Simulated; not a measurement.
# Pt(100) / 5.0 Å / 3 layers Rh(100) / 4.5 Å / Pt(100): current against voltage, part 2 of 2

How does Pt(100) / 5.0 Å / 3 layers Rh(100) / 4.5 Å / Pt(100) conduct as the bias rises, and where does the voltage fall?

unnamed code; plane-wave DFT, PBE, PAW files; density and current solved under bias between two reservoirs (Landauer), atoms on ideal sites; PAW set soft_1.

So far. Step 2 (With a voltage probe of 100 meV): The biased cycles converged, and the potential of a lead differs from one period to the next by at most 37 meV, within some hundredths of an eV as wanted.

## 3. Coherent transport alone

The probe is taken away, which leaves coherent transport: elastic scattering and the film's resonances stay, the loss of phase and energy in the film goes, and states bound in the film are filled by rule, by the side they lie on.

input.yaml reads:

```yaml
crystal:
  lattice:
    - [2.7731313745, 0.0, 0.0]
    - [0.0, 2.7731313745, 0.0]
    - [0.0, 0.0, 74.137969239]
  atoms:
    - { symbol: Pt, position: [0.0, 0.0, 0.094418556] }
    - { symbol: Pt, position: [0.5, 0.5, 0.1208678912] }
    - { symbol: Pt, position: [0.0, 0.0, 0.1473172264] }
    - { symbol: Pt, position: [0.5, 0.5, 0.1737665616] }
    - { symbol: Pt, position: [0.0, 0.0, 0.2002158968] }
    - { symbol: Pt, position: [0.5, 0.5, 0.226665232] }
    - { symbol: Pt, position: [0.0, 0.0, 0.2531145672] }
    - { symbol: Pt, position: [0.5, 0.5, 0.2795639024] }
    - { symbol: Pt, position: [0.0, 0.0, 0.3060132377] }
    - { symbol: Pt, position: [0.5, 0.5, 0.3324625729] }
    - { symbol: Pt, position: [0.0, 0.0, 0.3589119081] }
    - { symbol: Pt, position: [0.5, 0.5, 0.3853612433] }
    - { symbol: Pt, position: [0.0, 0.0, 0.4118105785] }
    - { symbol: Rh, position: [0.5, 0.5, 0.4792524042] }
    - { symbol: Rh, position: [0.0, 0.0, 0.5033720913] }
    - { symbol: Rh, position: [0.5, 0.5, 0.5274917784] }
    - { symbol: Pt, position: [0.0, 0.0, 0.5881894215] }
    - { symbol: Pt, position: [0.5, 0.5, 0.6146387567] }
    - { symbol: Pt, position: [0.0, 0.0, 0.6410880919] }
    - { symbol: Pt, position: [0.5, 0.5, 0.6675374271] }
    - { symbol: Pt, position: [0.0, 0.0, 0.6939867623] }
    - { symbol: Pt, position: [0.5, 0.5, 0.7204360976] }
    - { symbol: Pt, position: [0.0, 0.0, 0.7468854328] }
    - { symbol: Pt, position: [0.5, 0.5, 0.773334768] }
    - { symbol: Pt, position: [0.0, 0.0, 0.7997841032] }
    - { symbol: Pt, position: [0.5, 0.5, 0.8262334384] }
    - { symbol: Pt, position: [0.0, 0.0, 0.8526827736] }
    - { symbol: Pt, position: [0.5, 0.5, 0.8791321088] }
    - { symbol: Pt, position: [0.0, 0.0, 0.905581444] }
kpoints:
  mp_grid: { grid: [7, 7, 1] }
hamiltonian:
  xc: pbe
  pseudopotentials: { kind: paw, paw: { folder: soft_1 } }
scf:
  occupations: { method: fermi_dirac, width: 0.1 }
  max_iter: 80
output:
  current_voltage:
    leads: [[5, 7], [21, 23]]
    bias: [0.5]
    kmesh: [14, 14]
    de: 0.036
    electrode_ends: [12, 16]
  write_potential: true
  write_density: true
  volumetric_format: npy
```

Run with:

```console
> dft run input.yaml --threads 4 --pin off --max-ram 15360MiB --backend cpu --events-out ev --progress --plain --runs-dir out
```

Numbers of over 12 decimals in the logs are rounded to 6 here.

What it wrote:

```text
[...]
Crystal: 29 atoms, lattice volume = 570.140 Å³
Basis set: ecut = 420 eV, 11331 PW (Γ)
Bands: 312, of which v1, the nominal top of the filled ones, is band 260 counted from 1 (259 counted from 0)
Symmetry: 8 space group operations
[...]
k-points: 10 of 49
[...]
SCF iter   1: F=—  HF=-344859.180380 eV  |F-HF|=—  |Δ(HF+E_count)|=         —  Δρ=9.60e-2  dr2=2.04e3  ethr=3.10e-3  ⟨swp⟩=6.2  Hψ=11416  notcnv=0  defer=134
[...]
SCF iter  13: F=-344845.925475 eV  HF=-344845.925475 eV  |F-HF|=5.87e-8  |Δ(HF+E_count)|=   1.27e-8  Δρ=1.87e-6  dr2=6.19e-8  ethr=1.93e-11  ⟨swp⟩=12.3  Hψ=11984  notcnv=0
SCF 1 converged in 13 iterations: F = -344845.925475 eV  dr2 = 6.19e-8
[...]
bias +0 V, iteration  1: dr2 2.87e-1 eV, mean Fermi level 16.3800 eV
bias +0 V, iteration  2: dr2 1.64e-2 eV, mean Fermi level 16.3783 eV
bias +0 V, iteration  3: dr2 3.31e-3 eV, mean Fermi level 16.3806 eV
bias +0 V, iteration  4: dr2 5.64e-4 eV, mean Fermi level 16.3809 eV
bias +0 V, iteration  5: dr2 1.70e-4 eV, mean Fermi level 16.3814 eV
bias +0 V, iteration  6: dr2 1.22e-5 eV, mean Fermi level 16.3812 eV
bias +0 V, iteration  7: dr2 4.00e-6 eV, mean Fermi level 16.3811 eV
bias +0 V, iteration  8: dr2 5.90e-7 eV, mean Fermi level 16.3811 eV
bias +0 V, iteration  9: dr2 3.95e-8 eV, mean Fermi level 16.3811 eV
bias +0.5 V, iteration  1: dr2 2.89e3 eV, mean Fermi level 16.4318 eV
bias +0.5 V, iteration  2: dr2 5.06e2 eV, mean Fermi level 16.3986 eV
bias +0.5 V, iteration  3: dr2 5.74e0 eV, mean Fermi level 16.3917 eV
bias +0.5 V, iteration  4: dr2 8.47e-1 eV, mean Fermi level 16.3909 eV
bias +0.5 V, iteration  5: dr2 1.38e-1 eV, mean Fermi level 16.3913 eV
bias +0.5 V, iteration  6: dr2 3.64e-4 eV, mean Fermi level 16.3911 eV
bias +0.5 V, iteration  7: dr2 1.98e-3 eV, mean Fermi level 16.3909 eV
bias +0.5 V, iteration  8: dr2 5.73e-4 eV, mean Fermi level 16.3910 eV
bias +0.5 V, iteration  9: dr2 6.55e-6 eV, mean Fermi level 16.3909 eV
bias +0.5 V, iteration 10: dr2 7.30e-7 eV, mean Fermi level 16.3909 eV
bias +0.5 V, iteration 11: dr2 2.13e-7 eV, mean Fermi level 16.3910 eV
bias +0.5 V, iteration 12: dr2 2.39e-8 eV, mean Fermi level 16.3909 eV
transmission: 206 of 2052 steps passed
transmission: 413 of 2052 steps passed
[...]
transmission: 2088 of 2088 steps passed
[...]
SCF converged after 13 iterations
Free energy (F): -344845.925475 eV
[...]
Internal energy: -344844.281255 eV  (E = F + TS)
E sigma→0 (E₀):  -344845.103365 eV
Entropy (-TS):   -1.644221 eV (-56.697 meV/atom)
Fermi energy:    16.375553 eV
[...]
--- Band table (eV; the first three rows and the last of 10) ---
  k-point 0: bands = [... 256 lower, 15.9285, 15.9983, 15.9985, 16.0202, 16.0650, 16.1625, 16.1627, 16.2854, ... 48 higher]
  k-point 1: bands = [... 256 lower, 15.6825, 15.7488, 15.9055, 15.9193, 15.9198, 16.0462, 16.0472, 16.1213, ... 48 higher]
  k-point 2: bands = [... 256 lower, 15.8960, 15.9585, 15.9805, 16.0813, 16.0817, 16.0876, 16.1681, 16.1689, ... 48 higher]
  k-point 9: bands = [... 256 lower, 16.9901, 17.0064, 17.0074, 17.1211, 17.3330, 17.3337, 17.4150, 18.1902, ... 48 higher]
--- Current–voltage curve ---
[...]
electrodes : end at 30.53 and 43.61 Å
  density    : 318 bands, filled at a thermal energy of 1.000e-1 eV; current at 300 K
[...]
At 0 V the conductance is 4.2085e-6 S, 5.4725e13 S/m².
  At 0.5 V, more electrons lie in bound states, which couple to no lead and are filled by their side, than have moved since 0 V: before a thin film that holds them the field can be low. See output.current_voltage.electrode_ends.
```

Run time: 13 min. Hardware: 4 threads of Arm Neoverse V1, shared host; peak memory 4.3 GiB.

This step gave:

| Property | Result |
| --- | --- |
| conductance at 0 V | 5.47e13 S/m² |
| conductance at 0 V per cell | 0.05432 G₀ |
| current at 0.5 V | 1.98e-6 A |
| voltage drop at 0.5 V | 0.4933 V |
| I/V at the lowest positive bias, per cell | 0.05106 G₀ |

Cell area 7.690 Å². The current through one cell, I by bias:

```
bias (V)  current through one cell, I (μA)
   0.000                                 0
   0.500                              1.98
```

Curves for up to five of the biases; the window between the two Fermi levels is ±V/2. Transmission per spin, zone mean against energy, zero at the mean Fermi level; read off at these points:

```
energy (eV)     0 V   0.5 V
     -0.540       -  0.0185
     -0.432       -  0.0336
     -0.288  0.0644  0.0633
     -0.252  0.0759  0.0740
     -0.180  0.0703  0.0301
     -0.072  0.0260  0.0803
      0.000  0.0702  0.0405
      0.072  0.0434  0.0718
      0.180  0.0751  0.0273
      0.288  0.0297  0.0572
      0.432       -  0.0464
      0.540       -  0.0182
```

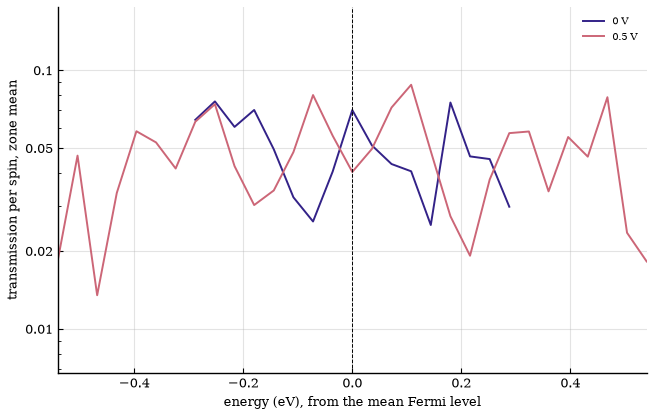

Transmission per spin, zone mean, plotted against energy.

The open channels of the leads at 0 V, zone mean by energy, zero at the Fermi level:

```
energy (eV)  channels left  channels right
     -0.288           2.39            2.39
     -0.252           2.53            2.53
     -0.216           2.45            2.45
     -0.180           2.51            2.51
     -0.144           2.51            2.51
     -0.108           2.27            2.27
     -0.072           2.12            2.12
     -0.036           1.95            1.95
      0.000           1.99            1.99
      0.036           1.80            1.80
      0.072           1.54            1.54
      0.108           1.31            1.31
      0.144           1.33            1.33
      0.180           1.23            1.23
      0.216           1.23            1.23
      0.252           1.15            1.15
      0.288           1.17            1.17
```

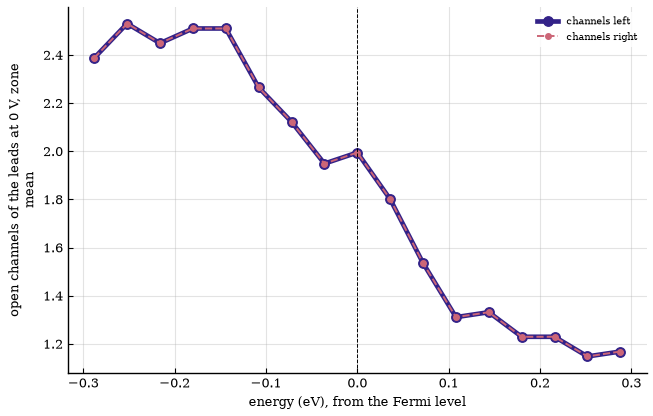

Open channels of the leads at 0 V, zone mean, plotted against energy.

Hartree potential energy less that at 0 V, planar mean, 0.5 V against z:

```
z (Å)  Hartree potential energy less that at 0 V, planar mean, 0.5 V (eV)
    0                                                              0.0116
    5                                                               0.234
   10                                                               0.260
   15                                                               0.259
   20                                                               0.255
   25                                                               0.257
   30                                                               0.254
   35                                                              -0.106
   40                                                             -0.0737
   45                                                              -0.235
   50                                                              -0.237
   55                                                              -0.238
   60                                                              -0.238
   65                                                              -0.240
   70                                                              -0.176
```

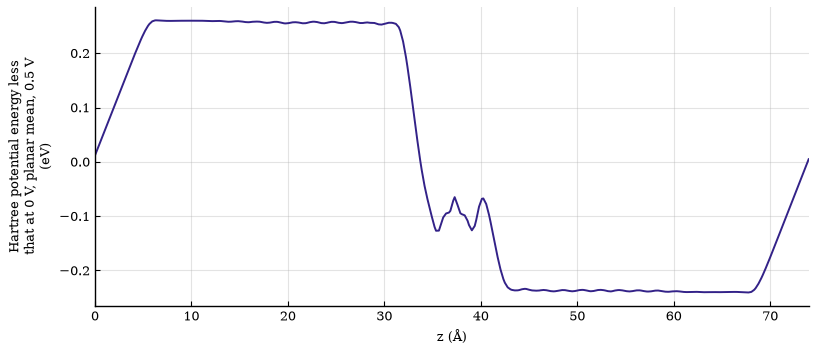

Hartree potential energy less that at 0 V, planar mean, 0.5 V, plotted against z.

The conductance at 0 V is 5.5e13 S/m², 11 % over the 4.9e13 S/m² of the last finished run.

## 4. Outcome

| Property | Result |
| --- | --- |
| conductance at 0 V, with the probe | 4.9e13 S/m² |
| current density at 0.5 V, with the probe | 2.77e13 A/m² |
| voltage drop at 0.5 V, with the probe | 0.493 V |

In words: With the voltage probe the junction passes 2.8e13 A/m² at 0.5 V and has a conductance of 4.9e13 S/m² at 0 V. With 0.049 G0 per surface cell the junction is in the tunnelling regime. 98.6 % of the bias falls between the cuts in the two leads at 0.5 V, the rest at the reservoirs. On every other k-point the current with the probe differs by up to 12 % (at 0.5 V), so the mesh isn't converged. On every other k-point the current without the probe differs by up to 30 % (at 0.5 V), so the mesh isn't converged. With the voltage probe the current at 0.5 V is 1.08 times that of coherent transport alone, a difference no larger than the currents' own change on the half mesh. Spin-orbit coupling is left out, which matters for Pt. Rh(100) is stretched by 3.1 % in plane to fit Pt(100), at its own atomic volume.

[Logs are printed without paths, hosts, clocks, repeated set-up lines and the standing remarks that a program may print on its own settings, such as how far it seeks lower states.]

[Hosts, paths, dates, database ids (printed as entryN), source tags and the programs' standing remarks are cut or masked in the printed files.]
